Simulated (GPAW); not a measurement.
**Geometry or basis: what sets the conductance of a Rh chain with two Na atoms in line**

How well does a Rh chain with two Na atoms in line conduct once its atoms have relaxed, and how much do cheaper levels lose?

Calculated with GPAW 26.7.0; GPAW LCAO, PAW setups; relaxation of the junction within the symmetry of its start, lead ends held, in the first sound run; inputs show where later runs differ.

### 1. Set-up

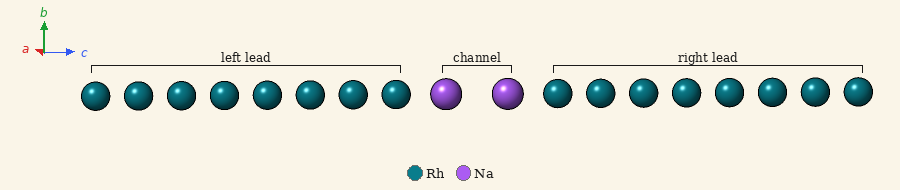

The starting structure, seen from the side, with the c axis across the page (rhodium blue, sodium purple).

The cell holds 18 atoms: 16 Rh and 2 Na. Its edges and angles: a = 9.000 Å, b = 9.000 Å, c = 43.157 Å, α = 90.0°, β = 90.0°, γ = 90.0°. Regions: left lead, 8 atoms (8 Rh); channel, 2 atoms (2 Na); right lead, 8 atoms (8 Rh). Vacuum lies along a and b. The structure is stacked along c, and the current runs across the ab planes.

### 2. Relaxing the atoms

Transmission follows bond lengths closely, so the atoms between the held lead ends are relaxed first, within whatever symmetry the start has.

Input file run.py:

```python
import json
from ase import Atoms
from ase.constraints import FixAtoms
from ase.optimize import BFGS
from gpaw import GPAW, FermiDirac

device = Atoms(
    ['Rh', 'Rh', 'Rh', 'Rh', 'Rh', 'Rh', 'Rh', 'Rh', 'Na', 'Na', 'Rh', 'Rh', 'Rh', 'Rh', 'Rh', 'Rh', 'Rh', 'Rh'],
    positions=[
        [4.50000, 4.50000, 1.15000],
        [4.50000, 4.50000, 3.45000],
        [4.50000, 4.50000, 5.75000],
        [4.50000, 4.50000, 8.05000],
        [4.50000, 4.50000, 10.35000],
        [4.50000, 4.50000, 12.65000],
        [4.50000, 4.50000, 14.95000],
        [4.50000, 4.50000, 17.25000],
        [4.50000, 4.50000, 19.92850],
        [4.50000, 4.50000, 23.22850],
        [4.50000, 4.50000, 25.90700],
        [4.50000, 4.50000, 28.20700],
        [4.50000, 4.50000, 30.50700],
        [4.50000, 4.50000, 32.80700],
        [4.50000, 4.50000, 35.10700],
        [4.50000, 4.50000, 37.40700],
        [4.50000, 4.50000, 39.70700],
        [4.50000, 4.50000, 42.00700]],
    cell=[[9.0, 0.0, 0.0], [0.0, 9.0, 0.0], [0.0, 0.0, 43.157]],
    pbc=True)

device.set_constraint(FixAtoms([0, 1, 2, 3, 4, 5, 6, 11, 12, 13, 14, 15, 16, 17]))
device.calc = GPAW(mode='lcao', basis='dzp', xc='PBE', h=0.18,
                   kpts={'size': (1, 1, 2), 'gamma': True},
                   symmetry={'tolerance': 1e-3, 'extra_ids': [1, 1, 1, 1, 1, 1, 1, 0, 0, 0, 0, 1, 1, 1, 1, 1, 1, 1]},
                   occupations=FermiDirac(0.1), maxiter=250,
                   mixer=dict(beta=0.1, nmaxold=8, weight=100.0),
                   convergence=dict(density=0.0001), txt='relax.txt')
path = []
opt = BFGS(device, maxstep=0.15)
opt.attach(lambda: path.append((device.get_potential_energy(), device.positions.tolist(), device.get_forces().tolist())))
relaxed = bool(opt.run(fmax=0.05, steps=50))
json.dump(dict(relaxed=relaxed, path=path, positions=device.positions.tolist(), moments=device.get_magnetic_moments().tolist(),
               forces=device.get_forces(apply_constraint=False).tolist()), open('result.json', 'w'))
```

Command:

```bash
OMP_NUM_THREADS=1 OPENBLAS_NUM_THREADS=1 python run.py
```

Output:

```text
Step          Energy          fmax
BFGS:    0      -55.115466        0.651363
BFGS:    1      -55.128705        0.524714
BFGS:    2      -55.153377        0.120123
BFGS:    3      -55.154067        0.108016
BFGS:    4      -55.154838        0.104677
BFGS:    5      -55.156711        0.073599
BFGS:    6      -55.157800        0.026341
```

Elapsed: 18 min, on 1 thread of Arm Neoverse V1, shared host; peak memory 2.3 GiB.

Relaxation path:

```csv
step,energy less that of the first step (eV),largest force (eV/Å)
1,0.0000,0.6514
2,-0.0158,0.5247
3,-0.0531,0.1201
4,-0.0525,0.1080
5,-0.0524,0.1047
6,-0.0526,0.0736
7,-0.0534,0.0263
```

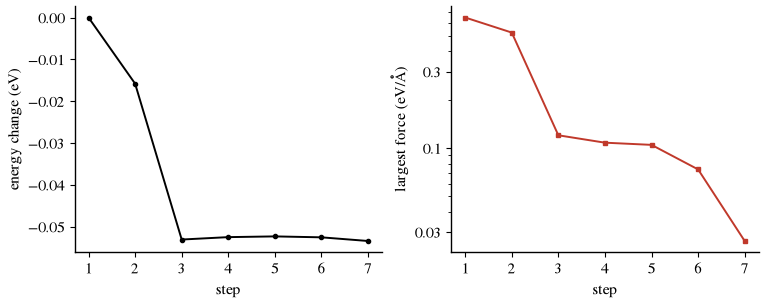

Energy and largest force along the relaxation.

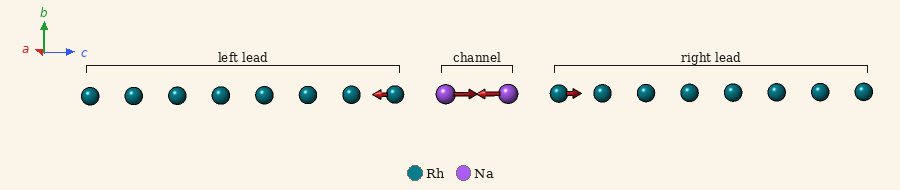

Displacements in the relaxation, exaggerated; the longest in the cell stands for 0.05 Å.

The atoms that moved most (Å):

```csv
atom,dx,dy,dz,length
Na9,0.000,0.000,0.054,0.054
Na10,0.000,0.000,-0.054,0.054
Rh11,0.000,0.000,0.035,0.035
Rh8,0.000,0.000,-0.035,0.035
```

The relaxed structure:

```cif
data_structure
_symmetry_space_group_name_H-M 'P 1'
_symmetry_Int_Tables_number 1
_cell_length_a 9.0000
_cell_length_b 9.0000
_cell_length_c 43.1570
_cell_angle_alpha 90.000
_cell_angle_beta 90.000
_cell_angle_gamma 90.000
_cell_volume 3495.72
loop_
_atom_site_label
_atom_site_type_symbol
_atom_site_fract_x
_atom_site_fract_y
_atom_site_fract_z
_atom_site_occupancy
Rh1 Rh 0.50000 0.50000 0.02665 1
Rh2 Rh 0.50000 0.50000 0.07994 1
Rh3 Rh 0.50000 0.50000 0.13323 1
Rh4 Rh 0.50000 0.50000 0.18653 1
Rh5 Rh 0.50000 0.50000 0.23982 1
Rh6 Rh 0.50000 0.50000 0.29312 1
Rh7 Rh 0.50000 0.50000 0.34641 1
Rh8 Rh 0.50000 0.50000 0.39889 1
Na9 Na 0.50000 0.50000 0.46301 1
Na10 Na 0.50000 0.50000 0.53699 1
Rh11 Rh 0.50000 0.50000 0.60111 1
Rh12 Rh 0.50000 0.50000 0.65359 1
Rh13 Rh 0.50000 0.50000 0.70688 1
Rh14 Rh 0.50000 0.50000 0.76018 1
Rh15 Rh 0.50000 0.50000 0.81347 1
Rh16 Rh 0.50000 0.50000 0.86677 1
Rh17 Rh 0.50000 0.50000 0.92006 1
Rh18 Rh 0.50000 0.50000 0.97335 1
```

The relaxation lowered the energy of the cell by 0.0535 eV (energies extrapolated to zero smearing; the optimiser's log prints free energies). The largest force left on a free atom is 0.026 eV/Å.

### 3. Double-zeta polarised basis

Localised orbitals split the wire into layers that couple to their neighbours alone, which is what the Green's function method needs; double zeta with polarisation is the usual level for numbers.

This step: GPAW LCAO, PAW setups; Landauer transmission from Green's functions with principal layers (ASE), zero bias (GPAW 26.7.0).

Input file run.py:

```python
import json
import numpy as np
from ase import Atoms
from ase.transport.calculators import TransportCalculator
from gpaw import GPAW, FermiDirac
from gpaw.lcao.tools import get_lcao_hamiltonian
from scipy.linalg import eigh

# The junction with lead layers at both ends, along the third cell vector
device = Atoms(
    ['Rh', 'Rh', 'Rh', 'Rh', 'Rh', 'Rh', 'Rh', 'Rh', 'Na', 'Na', 'Rh', 'Rh', 'Rh', 'Rh', 'Rh', 'Rh', 'Rh', 'Rh'],
    positions=[
        [4.50000, 4.50000, 1.15000],
        [4.50000, 4.50000, 3.45000],
        [4.50000, 4.50000, 5.75000],
        [4.50000, 4.50000, 8.05000],
        [4.50000, 4.50000, 10.35000],
        [4.50000, 4.50000, 12.65000],
        [4.50000, 4.50000, 14.95000],
        [4.50000, 4.50000, 17.21489],
        [4.50000, 4.50000, 19.98230],
        [4.50000, 4.50000, 23.17470],
        [4.50000, 4.50000, 25.94211],
        [4.50000, 4.50000, 28.20700],
        [4.50000, 4.50000, 30.50700],
        [4.50000, 4.50000, 32.80700],
        [4.50000, 4.50000, 35.10700],
        [4.50000, 4.50000, 37.40700],
        [4.50000, 4.50000, 39.70700],
        [4.50000, 4.50000, 42.00700]],
    cell=[[9.0, 0.0, 0.0], [0.0, 9.0, 0.0], [0.0, 0.0, 43.157]],
    pbc=True)

# One principal layer of the lead: the first 5 atoms of the device
lead = Atoms(
    ['Rh', 'Rh', 'Rh', 'Rh', 'Rh'],
    positions=[
        [4.50000, 4.50000, 1.15000],
        [4.50000, 4.50000, 3.45000],
        [4.50000, 4.50000, 5.75000],
        [4.50000, 4.50000, 8.05000],
        [4.50000, 4.50000, 10.35000]],
    cell=[[9.0, 0.0, 0.0], [0.0, 9.0, 0.0], [0.0, 0.0, 11.5]],
    pbc=True)

settings = dict(mode='lcao', basis='dzp', xc='PBE', h=0.2,
                occupations=FermiDirac(0.1), maxiter=250,
                mixer=dict(beta=0.1, nmaxold=8, weight=100.0),
                convergence=dict(density=0.0001))
energies = np.arange(-2, 2 + 1e-9, 0.025)
eta = 0.0001
n1, n2 = 1, 1
# k and -k transmit alike, so half of the mesh across the current serves
mesh = [(i, j) for i in range(n1) for j in range(n2) if (i, j) <= (-i % n1, -j % n2)]
weights = np.array([1 if (i, j) == (-i % n1, -j % n2) else 2 for i, j in mesh]) / (n1 * n2)

# [... helper functions left out ...]
fermi_lead = ground_state(lead, (1, 1, 10), 'lead.txt')
fermi_device = ground_state(device, (1, 1, 2), 'device.txt')
# [... loop over the mesh left out, but for ...]
        # Shift the lead onto the potential of the device's first layer
        shift = ((H[:, 0, 0] - H0[:, 0, 0]) / S0[0, 0]).real.mean()
# [...]
kT = 8.617333e-5 * 300
bias = [0.1, 0.2, 0.5, 1.0, 1.5, 2.0]
# [... integrals and printing left out ...]
```

Output:

```text
basis functions: device 466, principal layer 135
Fermi level: lead -3.7264 eV, device -3.5012 eV; lead shifted by -0.0021 eV
largest coupling past the next layer 2.07e-04 eV, largest misfit of the first layer 0.122 eV
  E-E_F (eV)   T (one spin)  [channel counts left out]
    -2.000    2.3786e-04
    -1.975    2.5264e-04
    -1.950    2.6858e-04
    -1.925    2.8582e-04
    -1.900    3.0448e-04
    -1.875    3.2470e-04
    -1.850    3.4666e-04
    -1.825    3.7054e-04
    -1.800    3.9656e-04
    -1.775    4.2495e-04
    -1.750    4.5600e-04
    -1.725    4.9002e-04
    -1.700    5.2737e-04
    -1.675    5.6848e-04
    -1.650    6.1384e-04
    -1.625    6.6403e-04
[...]
1.825    7.3472e-01
     1.850    7.3525e-01
     1.875    7.3589e-01
     1.900    7.3664e-01
     1.925    7.3748e-01
     1.950    7.3843e-01
     1.975    7.3946e-01
     2.000    7.4058e-01
conductance at 300 K: 0.96192 G0 a cell; thermopower -3.37 uV/K
current from the zero-bias T(E) at 0.1 V: 7.4425 uA
current from the zero-bias T(E) at 0.2 V: 14.824 uA
current from the zero-bias T(E) at 0.5 V: 36.088 uA
current from the zero-bias T(E) at 1.0 V: 66.51 uA
current from the zero-bias T(E) at 1.5 V: 89.797 uA
current from the zero-bias T(E) at 2.0 V: 109.26 uA
```

The job ended after 5.6 min (1 thread; peak memory 1.7 GiB).

This step gave:

* conductance: 0.9619 G₀
* largest coupling past the next principal layer: 2.07e-4 eV
* largest misfit of the first principal layer: 0.1217 eV
* shift that aligns the lead: -0.002113 eV
* basis functions of the junction: 466
* basis functions of a principal layer: 135
* transmission at the Fermi level (one spin): 0.9654

One spin. Table of transmission, zone mean by energy, zero at the Fermi level:

| energy (eV) | transmission, zone mean |
| --- | --- |
| -2.000 | 2.4e-4 |
| -1.800 | 4.0e-4 |
| -1.600 | 7.2e-4 |
| -1.400 | 0.00150 |
| -1.200 | 0.00425 |
| -1.000 | 0.0680 |
| -0.975 | 0.301 |
| -0.800 | 0.160 |
| -0.600 | 0.308 |
| -0.400 | 0.577 |
| -0.200 | 0.817 |
| 0.000 | 0.965 |
| 0.150 | 0.998 |
| 0.200 | 0.996 |
| 0.400 | 0.960 |
| 0.600 | 0.914 |
| 0.800 | 0.861 |
| 1.000 | 0.812 |
| 1.200 | 0.773 |
| 1.400 | 0.750 |
| 1.600 | 0.736 |
| 1.800 | 0.734 |
| 2.000 | 0.741 |

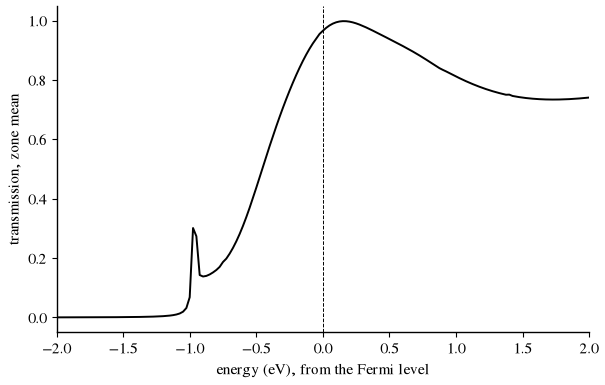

Transmission, zone mean against energy.

Not self-consistent under bias; the bias window is split evenly. Current through one cell, from the zero-bias transmission against bias:

```csv
bias (V),"current through one cell, from the zero-bias transmission (μA)"
0.100,7.44
0.200,14.8
0.500,36.1
1.000,66.5
1.500,89.8
2.000,109
```

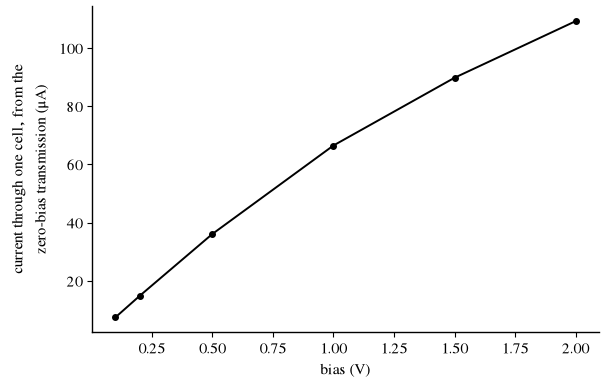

Current through one cell, from the zero-bias transmission, plotted against bias.

Table of transmission of the three most open eigenchannels by energy, zero at the Fermi level:

```
energy (eV)  channel 1  channel 2  channel 3
     -2.000     2.2e-4     7.2e-6     7.2e-6
     -1.500    0.00100     6.8e-6     6.8e-6
     -1.000     0.0680     5.5e-6     5.5e-6
     -0.500      0.437     2.1e-6     2.1e-6
      0.000      0.965     3.7e-6     3.7e-6
      0.500      0.937     5.2e-5     5.2e-5
      1.000      0.812     6.0e-5     6.0e-5
      1.500      0.740     1.3e-6    5.8e-12
      2.000      0.741     1.2e-6    5.7e-12
```

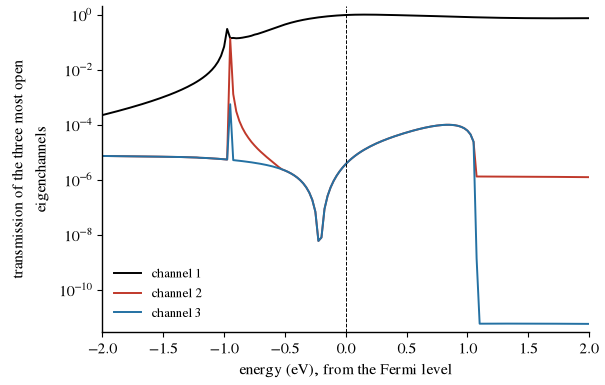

Transmission of the three most open eigenchannels against energy.

Couplings past the next layer reach 2.1e-4 eV, small enough to drop; the matrix elements of the cell's first layer differ from the bulk lead's by up to 0.12 eV. That layer keeps its own values in the calculation, and only beyond it is the lead taken as perfect. The Fermi levels of lead and junction count from different zeros of potential, one for each periodic cell; with both set to zero, the small remaining shift is what aligns them. By hand: G = 0.9619 × 77.48 μS = 74.5 μS, a resistance of 13.4 kΩ; at 0.1 V a linear junction would pass 7.45 μA, and the integral over the bias window gives 7.44 μA.

### 4. GPAW, szp: basis = "szp(dzp)"

One radial function a shell plus polarisation makes the matrices smaller; the question is what that costs.

run.py: that of step 3 with these lines changed.

```diff
@@ -45,3 +45,3 @@
 
-settings = dict(mode='lcao', basis='dzp', xc='PBE', h=0.2,
+settings = dict(mode='lcao', basis='szp(dzp)', xc='PBE', h=0.2,
                 occupations=FermiDirac(0.1), maxiter=250,
```

Output:

```text
basis functions: device 260, principal layer 75
Fermi level: lead -3.6290 eV, device -3.4212 eV; lead shifted by -0.0015 eV
largest coupling past the next layer 2.08e-04 eV, largest misfit of the first layer 0.125 eV
  E-E_F (eV)   T (one spin)  [channel counts left out]
    -2.000    1.3715e-04
    -1.975    1.4612e-04
    -1.950    1.5594e-04
    -1.925    1.6669e-04
    -1.900    1.7848e-04
    -1.875    1.9143e-04
    -1.850    2.0568e-04
    -1.825    2.2140e-04
    -1.800    2.3875e-04
    -1.775    2.5797e-04
    -1.750    2.7928e-04
    -1.725    3.0298e-04
    -1.700    3.2940e-04
    -1.675    3.5892e-04
    -1.650    3.9200e-04
    -1.625    4.2918e-04
[...]
1.825    7.5705e-01
     1.850    7.5815e-01
     1.875    7.5934e-01
     1.900    7.6062e-01
     1.925    7.6197e-01
     1.950    7.6340e-01
     1.975    7.6489e-01
     2.000    7.6644e-01
conductance at 300 K: 0.96568 G0 a cell; thermopower -3.228 uV/K
current from the zero-bias T(E) at 0.1 V: 7.4717 uA
current from the zero-bias T(E) at 0.2 V: 14.881 uA
current from the zero-bias T(E) at 0.5 V: 36.196 uA
current from the zero-bias T(E) at 1.0 V: 66.622 uA
current from the zero-bias T(E) at 1.5 V: 89.985 uA
current from the zero-bias T(E) at 2.0 V: 109.58 uA
```

It took 2.8 min on 1 thread; peak memory 1.6 GiB.

Numbers from this step:

| Item | Value |
| --- | --- |
| conductance | 0.9657 G₀ |
| largest coupling past the next principal layer | 2.08e-4 eV |
| largest misfit of the first principal layer | 0.1251 eV |
| shift that aligns the lead | -0.001500 eV |
| basis functions of the junction | 260 |
| basis functions of a principal layer | 75 |
| transmission at the Fermi level (one spin) | 0.9695 |

One spin. Transmission, zone mean against energy, zero at the Fermi level:

| energy (eV) | transmission, zone mean |
| --- | --- |
| -2.000 | 1.4e-4 |
| -1.800 | 2.4e-4 |
| -1.600 | 4.7e-4 |
| -1.400 | 0.00112 |
| -1.200 | 0.00383 |
| -1.000 | 0.0955 |
| -0.975 | 0.484 |
| -0.800 | 0.171 |
| -0.600 | 0.308 |
| -0.400 | 0.573 |
| -0.200 | 0.820 |
| 0.000 | 0.969 |
| 0.150 | 0.998 |
| 0.200 | 0.996 |
| 0.400 | 0.963 |
| 0.600 | 0.918 |
| 0.800 | 0.859 |
| 1.000 | 0.811 |
| 1.200 | 0.777 |
| 1.400 | 0.758 |
| 1.600 | 0.752 |
| 1.800 | 0.756 |
| 2.000 | 0.766 |

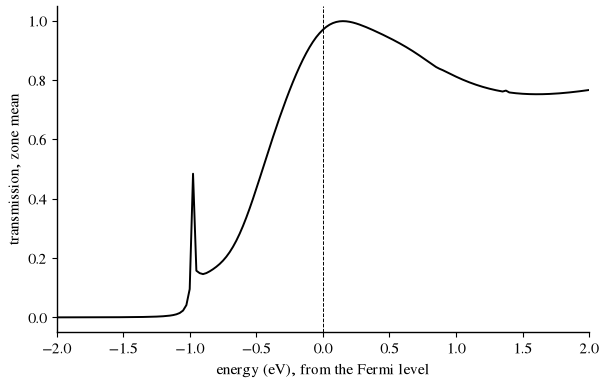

Transmission, zone mean, plotted against energy.

Not self-consistent under bias; the bias window is split evenly. The current through one cell, from the zero-bias transmission by bias:

```csv
bias (V),"current through one cell, from the zero-bias transmission (μA)"
0.100,7.47
0.200,14.9
0.500,36.2
1.000,66.6
1.500,90.0
2.000,110
```

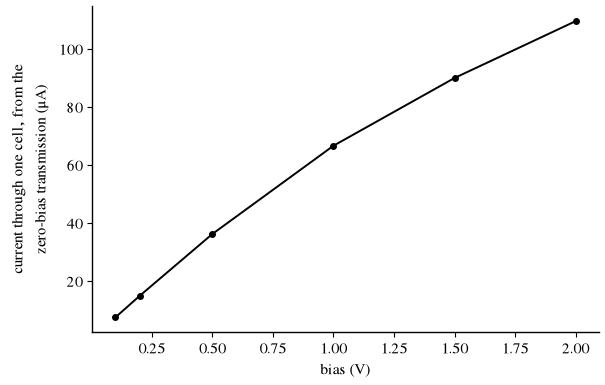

Current through one cell, from the zero-bias transmission, plotted against bias.

Transmission of the three most open eigenchannels against energy, zero at the Fermi level:

```
energy (eV)  channel 1  channel 2  channel 3
    -2.0000     1.3e-4     2.8e-6     2.8e-6
    -1.7500     2.8e-4     1.7e-6     1.7e-6
    -1.5000     7.0e-4     8.6e-7     8.6e-7
    -1.2500    0.00265     3.9e-7     1.9e-7
    -1.0000     0.0955     4.3e-7     4.8e-8
    -0.7500      0.191     3.9e-4     1.3e-6
    -0.5000      0.433     3.3e-4     7.0e-6
    -0.2500      0.765     3.5e-4     2.6e-5
     0.0000      0.969     4.1e-4     6.7e-5
     0.2500      0.990     3.3e-4     1.1e-4
     0.5000      0.941     1.5e-4     1.5e-4
     0.7500      0.875     1.8e-4     1.8e-4
     1.0000      0.811     8.1e-5     8.1e-5
     1.2500      0.771     4.2e-7          0
     1.5000      0.754     4.3e-7          0
     1.7500      0.754     4.5e-7          0
     2.0000      0.766     4.7e-7          0
```

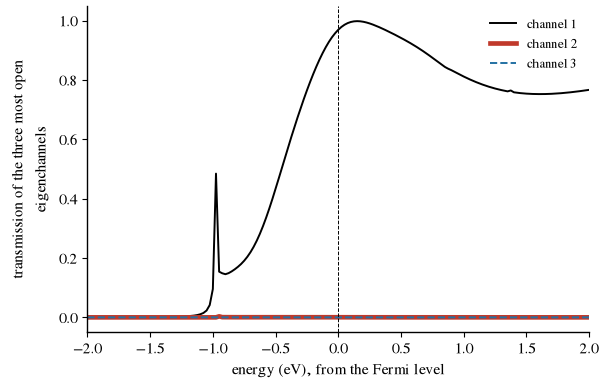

Transmission of the three most open eigenchannels, plotted against energy.

The conductance, 0.966 G₀, lies 0.4 % above that of the dzp run.

### 5. Minimal basis

The minimal basis is the cheapest rung: no second zeta and no polarisation.

run.py: that of step 4 with these lines changed.

```diff
@@ -45,3 +45,3 @@
 
-settings = dict(mode='lcao', basis='szp(dzp)', xc='PBE', h=0.2,
+settings = dict(mode='lcao', basis='sz(dzp)', xc='PBE', h=0.2,
                 occupations=FermiDirac(0.1), maxiter=250,
```

Output:

```text
basis functions: device 206, principal layer 60
Fermi level: lead -3.6415 eV, device -3.4243 eV; lead shifted by -0.0033 eV
largest coupling past the next layer 2.07e-04 eV, largest misfit of the first layer 0.100 eV
  E-E_F (eV)   T (one spin)  channels
    -2.000    3.2469e-04    1.0000
    -1.975    3.4001e-04    1.0000
    -1.950    3.5677e-04    3.0000
[...]
1.975    8.3293e-01    1.0000
     2.000    8.3513e-01    1.0000
conductance at 300 K: 0.9703 G0 a cell; thermopower -2.748 uV/K
current from the zero-bias T(E) at 0.1 V: 7.5086 uA
current from the zero-bias T(E) at 0.2 V: 14.963 uA
current from the zero-bias T(E) at 0.5 V: 36.505 uA
current from the zero-bias T(E) at 1.0 V: 67.636 uA
current from the zero-bias T(E) at 1.5 V: 91.542 uA
current from the zero-bias T(E) at 2.0 V: 110.94 uA
```

Run time: 2.1 min. Hardware: 1 thread; peak memory 1.5 GiB.

This step gave:

* conductance: 0.9703 G₀
* largest coupling past the next principal layer: 2.07e-4 eV
* largest misfit of the first principal layer: 0.09958 eV
* shift that aligns the lead: -0.003337 eV
* basis functions of the junction: 206
* basis functions of a principal layer: 60
* transmission at the Fermi level (one spin): 0.9736
* open channels of the lead at the Fermi level (one spin): 4

The conductance, 0.970 G₀, lies 0.9 % above that of the dzp run.

[end of part 1 of 2]

[Logs are printed without paths, hosts, clocks, repeated set-up lines and the standing remarks that a program may print on its own settings, such as how far it seeks lower states.]

[Hosts, paths, dates, database ids (printed as entryN), source tags and the programs' standing remarks are cut or masked in the printed files.]
